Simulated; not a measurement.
Single-point calculation, with input and output: Ta8K8O24 (part 1 of 2)

The run: single-point calculation of Ta8K8O24 (defect cell, 40 atoms in the cell). Method and program: DFT, HSE06, PAW, plane waves (unnamed code).

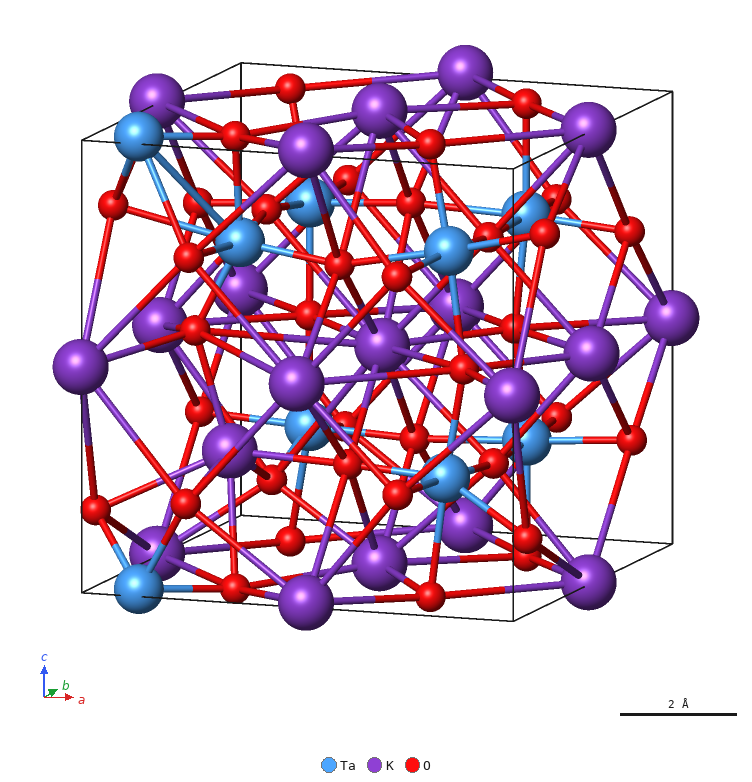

The structure (ball-and-stick view of the cell of the calculation, seen slightly off an axis).

Input file
```yaml
crystal:
  lattice:
    - [7.970878, 0.000000, 0.000000]
    - [0.000000, 7.970878, 0.000000]
    - [0.000000, 0.000000, 7.970878]
  atoms:
    - { symbol: Ta, position: [0.115255, 0.046359, 0.007686] }
    - { symbol: Ta, position: [0.268255, 0.267823, 0.745928] }
    - { symbol: Ta, position: [0.249721, 0.752944, 0.254928] }
    - { symbol: Ta, position: [0.250704, 0.754921, 0.749082] }
    - { symbol: Ta, position: [0.750825, 0.248247, 0.258872] }
    - { symbol: Ta, position: [0.760113, 0.246088, 0.761626] }
    - { symbol: Ta, position: [0.753436, 0.754317, 0.254551] }
    - { symbol: Ta, position: [0.752447, 0.751950, 0.752803] }
    - { symbol: K, position: [0.998824, 0.996088, 0.499752] }
    - { symbol: K, position: [0.988622, 0.504141, 0.999360] }
    - { symbol: K, position: [0.991821, 0.513879, 0.503271] }
    - { symbol: K, position: [0.520840, 0.997001, 0.011494] }
    - { symbol: K, position: [0.497401, 0.002059, 0.493086] }
    - { symbol: K, position: [0.506991, 0.496190, 0.012265] }
    - { symbol: K, position: [0.510849, 0.501735, 0.492453] }
    - { symbol: K, position: [0.237545, 0.286055, 0.279754] }
    - { symbol: O, position: [0.275798, 0.216260, 0.989504] }
    - { symbol: O, position: [0.168864, 0.254842, 0.546885] }
    - { symbol: O, position: [0.187416, 0.801421, 0.988580] }
    - { symbol: O, position: [0.253412, 0.742739, 0.502583] }
    - { symbol: O, position: [0.714895, 0.252418, 0.993222] }
    - { symbol: O, position: [0.794030, 0.246700, 0.502276] }
    - { symbol: O, position: [0.754555, 0.747717, 0.000761] }
    - { symbol: O, position: [0.730681, 0.739515, 0.503889] }
    - { symbol: O, position: [0.972980, 0.160252, 0.153911] }
    - { symbol: O, position: [0.998961, 0.200990, 0.821997] }
    - { symbol: O, position: [0.994243, 0.759422, 0.270010] }
    - { symbol: O, position: [0.991812, 0.753138, 0.732133] }
    - { symbol: O, position: [0.527085, 0.246035, 0.275405] }
    - { symbol: O, position: [0.503168, 0.255794, 0.713477] }
    - { symbol: O, position: [0.496149, 0.747105, 0.244090] }
    - { symbol: O, position: [0.489728, 0.741109, 0.765884] }
    - { symbol: O, position: [0.243265, 0.994368, 0.212743] }
    - { symbol: O, position: [0.247691, 0.001322, 0.756307] }
    - { symbol: O, position: [0.239707, 0.544804, 0.171444] }
    - { symbol: O, position: [0.241338, 0.506892, 0.776029] }
    - { symbol: O, position: [0.736055, 0.989118, 0.264743] }
    - { symbol: O, position: [0.732667, 0.994215, 0.745362] }
    - { symbol: O, position: [0.772580, 0.492722, 0.250351] }
    - { symbol: O, position: [0.761005, 0.491927, 0.749546] }
  symmetry: { detect: false }
kpoints:
  mp_grid: { grid: [1, 1, 1], shift: [0.25, 0.25, 0.25] }
hamiltonian:
  xc: hse06
scf:
  occupations: { method: fermi_dirac, width: 0.01 }
output:
  forces: true
  eigenvalues: true
  populations: true
  eigenstates: { kpoints: [[0.25, 0.25, 0.25]], e_range: [-6.0, 6.0], localisation: true }
  write_density: true
  write_potential: true
  elf: true
  volumetric_format: npy
```

Machine: 8 threads of Intel Xeon, 14 GiB of memory available, shared host.

Launch command:
```bash
dft run in.yaml --threads 8 --pin off --max-ram 13300MiB --runs-dir r --events-out ev --progress --plain
```

Log
```
Pseudopotentials: kind: paw
Functional definition: HSE06
  parameter a = 0.25
  parameter omega = 0.11/bohr
  exchange = pbe_x - a*pbe_x_sr(omega) + a*exact_x_sr(omega)
  correlation = pbe_c
Crystal: 40 atoms, lattice volume = 506.429 Å³
Basis set: ecut = 420 eV, 9843 PW (Γ), exchange–correlation on 108×108×108 points (8 copies of the dense FFT grid, shifted against one another)
Bands: 200, of which v1, the nominal top of the filled ones, is band 160 counted from 1 (159 counted from 0)
Symmetry: 1 space group operations
k-points: 1
Non-local potential: Ta, projectors of the file, l = 0: 3, l = 1: 2, l = 2: 2, l = 3: 1
Non-local potential: K, projectors of the file, l = 0: 3, l = 1: 2, l = 2: 2
Non-local potential: O, projectors of the file, l = 0: 2, l = 1: 2, l = 2: 1
PAW form: soft (Blöchl's): semilocal exchange-correlation on the pseudo side does not see the compensation charge
PAW frozen core: Ta, regenerated for the run's functional, and the local potential with it (the file was generated under x = pbe(κ = 0.804, μ = 0.2195149727645171), c = pbe(β = 0.06672455060314922))
PAW frozen core: K, regenerated for the run's functional, and the local potential with it (the file was generated under x = pbe(κ = 0.804, μ = 0.2195149727645171), c = pbe(β = 0.06672455060314922))
PAW frozen core: O, regenerated for the run's functional, and the local potential with it (the file was generated under x = pbe(κ = 0.804, μ = 0.2195149727645171), c = pbe(β = 0.06672455060314922))
PAW one-centre angular grid: Ta, 590 points (default); XC on 64 Gauss nodes
PAW one-centre angular grid: K, 110 points (default); XC on 64 Gauss nodes
PAW one-centre angular grid: O, 110 points (default); XC on 96 Gauss nodes
Initial density: superposition of atomic densities (neutral atoms: chi_scale 0, normalization atom), corrected by the library's trained network
Initial wavefunctions: pseudopotential atomic-orbital guess
Functional: x = pbe(κ = 0.804, μ = 0.2195149727645171), c = pbe(β = 0.06672455060314922), warm-up for x = pbe(κ = 0.804, μ = 0.2195149727645171) + 0.25 (exact − pbe) at short range (hse, ω = 0.20786987370883472 Å⁻¹), c = pbe(β = 0.06672455060314922); HSE06 as pw.x's `hse` composes it (authors' and Libxc's form: `xc: wpbeh`)
SCF iter   1: F=—  HF=-105418.749322 eV  |F-HF|=—  |Δ(HF+E_count)|=         —  Δρ=5.14e-3  dr2=1.26e-1  ethr=1.77e-3  ⟨swp⟩=17.0  Hψ=948  notcnv=0
preconditioner: auto → none  [insulator: Δε(μ)=3.253 eV  Ē_g=13.148 eV  σ=0.010 eV  W_gap=1.00  n_scr=146 (ndim 8)  ℏωp=25.6 eV  f_vac=0.021  D(μ)=0.00/eV (n_scr^D=0)]
SCF iter   2: F=—  HF=-105418.746624 eV  |F-HF|=—  |Δ(HF+E_count)|=   2.70e-3  Δρ=4.38e-3  dr2=9.48e-2  ethr=3.92e-5  ⟨swp⟩=8.0  Hψ=663  notcnv=0  defer=1
iter 3 solved again at ethr=1.95e-6 eV; its pass at ethr=2.96e-5 eV (dr2=6.24e-3 eV) is discarded
SCF iter   3: F=—  HF=-105418.728355 eV  |F-HF|=—  |Δ(HF+E_count)|=   1.83e-2  Δρ=1.48e-3  dr2=6.30e-3  ethr=1.95e-6  ⟨swp⟩=4.0  Hψ=934  notcnv=0  defer=2
SCF iter   4: F=—  HF=-105418.729101 eV  |F-HF|=—  |Δ(HF+E_count)|=   7.46e-4  Δρ=7.75e-4  dr2=2.63e-3  ethr=1.95e-6  ⟨swp⟩=7.0  Hψ=539  notcnv=0  defer=1
SCF iter   5: F=-105418.728945 eV  HF=-105418.728878 eV  |F-HF|=6.67e-5  |Δ(HF+E_count)|=   2.23e-4  Δρ=2.30e-4  dr2=1.11e-4  ethr=8.23e-7  ⟨swp⟩=7.0  Hψ=455  notcnv=0  defer=1
SCF 1 stopped early in 5 iterations: F = -105418.728945 eV  dr2 = 1.11e-4
  greatest PAW one-centre occupation: 0.998 electrons in one spin orbital (limit 2), on the Ta atom at site 0 (counted from 0), in its partial waves of l = 0
Initial density: handed on by an earlier stage of this run
Initial wavefunctions: those handed on with the density
Functional: x = pbe(κ = 0.804, μ = 0.2195149727645171) + 0.25 (exact − pbe) at short range (hse, ω = 0.20786987370883472 Å⁻¹), c = pbe(β = 0.06672455060314922); HSE06 as pw.x's `hse` composes it (authors' and Libxc's form: `xc: wpbeh`)
Exchange kernel: α = 0.2500, screened, ω = 0.2079 Å⁻¹, Wigner–Seitz truncation, v(0) = 776.2498 eV·Å³, q-mesh 1×1×1, nearest image of the exchange supercell L = 7.97 Å, pair-density grid 40×40×40, without the augmentation charges, whose exchange is taken in its separable form (sized by the pseudopotential files, 54×54×54 at the most)
Frozen-core exchange: fock
SCF iter   1: F=—  HF=-105426.597201 eV  |F-HF|=—  |Δ(HF+E_count)|=         —  Δρ=1.24e-2  dr2=1.33e0  ethr=3.46e-7  ⟨swp⟩=11.0  Hψ=1164  notcnv=0
preconditioner: auto → none  [insulator: Δε(μ)=4.964 eV  Ē_g=15.455 eV  σ=0.010 eV  W_gap=1.00  n_scr=146 (ndim 8)  ℏωp=25.6 eV  f_vac=0.021  D(μ)=0.00/eV (n_scr^D=0)]
SCF iter   2: F=—  HF=-105426.327773 eV  |F-HF|=—  |Δ(HF+E_count)|=   2.69e-1  Δρ=1.11e-2  dr2=6.06e-1  ethr=3.46e-7  ⟨swp⟩=7.0  Hψ=998  notcnv=0
SCF iter   3: F=—  HF=-105426.203295 eV  |F-HF|=—  |Δ(HF+E_count)|=   1.24e-1  Δρ=2.92e-3  dr2=4.61e-2  ethr=3.46e-7  ⟨swp⟩=5.0  Hψ=878  notcnv=0
SCF iter   4: F=—  HF=-105426.327623 eV  |F-HF|=—  |Δ(HF+E_count)|=   1.24e-1  Δρ=2.22e-3  dr2=2.83e-2  ethr=3.46e-7  ⟨swp⟩=5.0  Hψ=791  notcnv=0
SCF iter   5: F=—  HF=-105426.319710 eV  |F-HF|=—  |Δ(HF+E_count)|=   7.91e-3  Δρ=5.90e-4  dr2=1.47e-3  ethr=3.46e-7  ⟨swp⟩=5.0  Hψ=678  notcnv=0
SCF iter   6: F=—  HF=-105426.321080 eV  |F-HF|=—  |Δ(HF+E_count)|=   1.37e-3  Δρ=4.43e-4  dr2=7.70e-4  ethr=3.46e-7  ⟨swp⟩=5.0  Hψ=539  notcnv=0
SCF iter   7: F=—  HF=-105426.320904 eV  |F-HF|=—  |Δ(HF+E_count)|=   1.76e-4  Δρ=1.14e-4  dr2=6.74e-5  ethr=2.34e-7  ⟨swp⟩=3.0  Hψ=373  notcnv=0
SCF iter   8: F=-105426.320868 eV  HF=-105426.320901 eV  |F-HF|=3.32e-5  |Δ(HF+E_count)|=   3.07e-6  Δρ=3.97e-5  dr2=3.15e-5  ethr=1.38e-8  ⟨swp⟩=3.0  Hψ=438  notcnv=0
SCF 2 stopped early in 8 iterations: F = -105426.320868 eV  dr2 = 3.15e-5
  Residual-converged pass: ⟨swp⟩=4.0  Hψ=591  notcnv=0  max |occ|·‖R‖ = 5.1e-6 eV (tolerance 6.7e-6 eV)  dr2=3.13e-5  dr2_onsite=3.83e-7  max |Δocc| = 0.0e0
  greatest PAW one-centre occupation: 0.997 electrons in one spin orbital (limit 2), on the Ta atom at site 0 (counted from 0), in its partial waves of l = 0
hybrid outer 1: dexx = +1.388e-1 eV, tail = 1.30e-4 eV
SCF iter   1: F=—  HF=-105426.319668 eV  |F-HF|=—  |Δ(HF+E_count)|=         —  Δρ=8.75e-5  dr2=4.25e-5  ethr=2.03e-7  ⟨swp⟩=8.0  Hψ=554  notcnv=0
preconditioner: auto → none  [insulator: Δε(μ)=4.602 eV  Ē_g=15.243 eV  σ=0.010 eV  W_gap=1.00  n_scr=146 (ndim 8)  ℏωp=25.6 eV  f_vac=0.025  D(μ)=0.00/eV (n_scr^D=0)]
SCF iter   2: F=—  HF=-105426.319659 eV  |F-HF|=—  |Δ(HF+E_count)|=   9.25e-6  Δρ=2.20e-5  dr2=1.75e-6  ethr=1.25e-8  ⟨swp⟩=3.0  Hψ=425  notcnv=0
SCF iter   3: F=—  HF=-105426.319660 eV  |F-HF|=—  |Δ(HF+E_count)|=   1.40e-6  Δρ=1.48e-5  dr2=8.58e-7  ethr=4.65e-10  ⟨swp⟩=7.0  Hψ=506  notcnv=0
SCF iter   4: F=—  HF=-105426.319660 eV  |F-HF|=—  |Δ(HF+E_count)|=   1.47e-7  Δρ=4.40e-6  dr2=7.45e-8  ethr=2.45e-10  ⟨swp⟩=3.0  Hψ=412  notcnv=0
SCF iter   5: F=—  HF=-105426.319660 eV  |F-HF|=—  |Δ(HF+E_count)|=   9.52e-8  Δρ=4.35e-6  dr2=9.08e-8  ethr=1.79e-11  ⟨swp⟩=8.0  Hψ=553  notcnv=0
SCF iter   6: F=-105426.319660 eV  HF=-105426.319660 eV  |F-HF|=2.18e-10  |Δ(HF+E_count)|=   1.85e-8  Δρ=5.44e-7  dr2=1.02e-9  ethr=1.79e-11  ⟨swp⟩=3.0  Hψ=435  notcnv=0
SCF 3 converged in 6 iterations: F = -105426.319660 eV  dr2 = 1.02e-9
  Residual-converged pass: ⟨swp⟩=3.0  Hψ=431  notcnv=0  max |occ|·‖R‖ = 1.6e-6 eV (tolerance 2.0e-6 eV)  dr2=1.05e-9  dr2_onsite=4.93e-11  max |Δocc| = 0.0e0
```

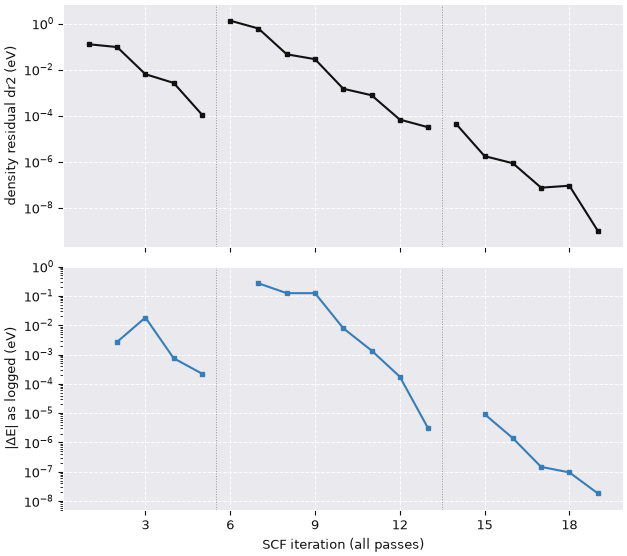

Convergence of the self-consistent field: density residual dr2 and size of the energy change against the SCF iteration. The run starts with a semilocal functional; after that each stretch between dotted lines is one SCF of the hybrid functional between two exact rebuilds of the exchange operator by the outer loop. Early passes are stopped at a loose threshold. The passes take 5, 8 and 6 iterations.

Run time: the HSE06 single point behind this (40 atoms in its input) took 64 s of wall time on 8 threads of Intel Xeon 6975P-C. The machine was shared, so the time is rough. The unnamed code was a development build.
